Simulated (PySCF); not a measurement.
CH₃Br₂FSi (SMILES C[Si](F)(Br)Br)

The calculation's input:

```
{"job": {"kind": "uv", "xc": "wB97X-D", "basis": "def2-SVPD", "nstates": 8, "ntriplets": 3}, "charge": 0, "multiplicity": 1}
C     -1.059581    -0.185802    -0.041638
Si     0.789052     0.111296     0.099057
F      1.313880    -0.349469     1.538482
Br     1.334376     2.236671    -0.065365
Br     1.962818    -1.058251    -1.349941
H     -1.292648    -1.239882     0.086733
H     -1.439584     0.123300    -1.011872
H     -1.599257     0.371549     0.719979
```

Run with:

```sh
OMP_NUM_THREADS=1 python probes_run.py task.json out
```

Geometry: GFN2-xTB.

Theory: wB97X-D/def2-SVPD, SCF density, gas phase (PySCF 2.14.0).

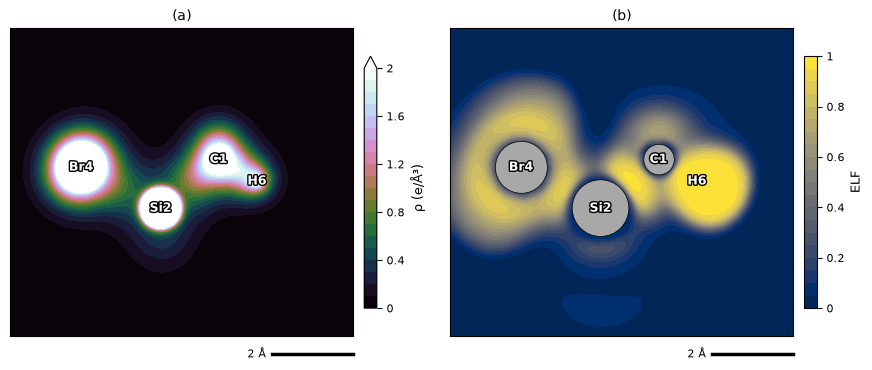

Figure 1. (a) electron density; (b) electron localisation function on the plane of atoms Si2, C1 and H6. Grey discs cover the atomic cores in the ELF map.

**What does the map show?**

The section cuts through C, Si, Br and H sites.
C–Si (1.88 Å): ρ at the midpoint is about 0.98 e/Å³; the ELF peaks at about 0.95 between the atoms, as expected for localised, covalent bonding.
Si–Br (2.20 Å): the density is about 0.81 e/Å³ at the midpoint; the ELF peaks at about 0.90 between the atoms: a shared but strongly polarised pair.
C–H (1.09 Å): ρ is about 1.9 e/Å³ halfway; the ELF climbs to about 1 towards the hydrogen, as it does in any bond to H; an ordinary covalent bond to hydrogen.
The ELF also peaks beside Br4, away from the bonds: lone-pair regions.

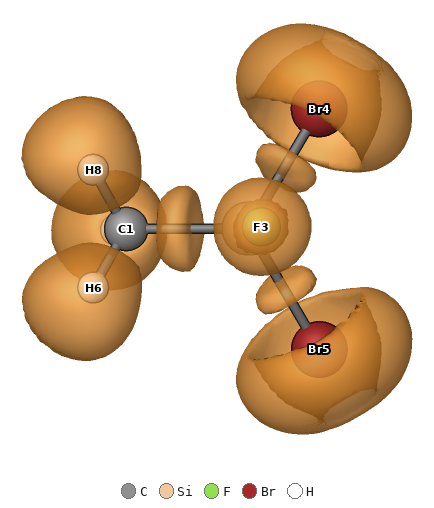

Figure 2. Isosurface of the electron localisation function at 0.8 (orange), seen across its widest extent. Core shells and regions of very low density are left out.

**Where are the electrons localised?**

At this value the surface marks out two regions between bonded Br–Si atoms (shared pairs), one region between bonded C–Si atoms (shared pairs), three regions around hydrogen nuclei, two rings or bowls of non-bonding electrons around Br and one region wrapped around F (its lone pairs, merged into a ring or cap). Profiles from the grid: Si–F (1.60 Å): the ELF peaks at about 0.85 in the valence shell of F, 0.6 Å from its nucleus, and is about 0.50 at the midpoint.

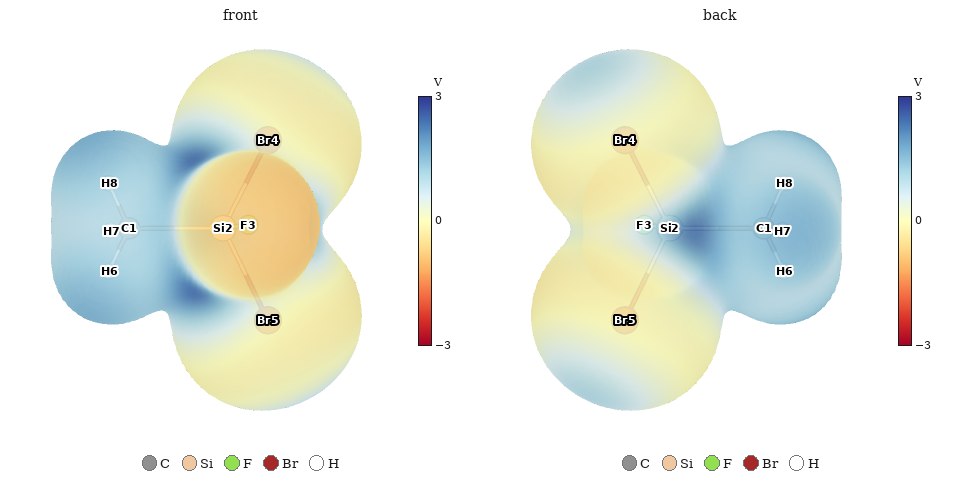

Figure 3. The molecular electrostatic potential painted on the density surface at 0.004 e/bohr³, seen from the front and from behind; the colour scale runs from red (negative) to blue (positive).

**Which sites attract a positive test charge, and which a negative one?**

A positive charge is drawn to the negative regions and a negative charge to the positive ones. The most negative region (about −0.9 V, or −21 kcal/mol for a unit charge) lies over F3, the most positive (about +2.3 V, or +53 kcal/mol for a unit charge) over Si2. Br4 shows a σ-hole: about +1.1 V, or +25 kcal/mol for a unit charge at the tip opposite its bond, against about −0.1 V on its flanks. Br5 shows a σ-hole: about +1.1 V, or +25 kcal/mol for a unit charge at the tip opposite its bond, against about −0.1 V on its flanks.

The TDDFT wB97X-D/def2-SVPD run behind this (8 atoms in its input) took 63 s on one thread of Arm Neoverse N1, with a peak memory of 0.77 GiB. The host was shared, so the time is rough.
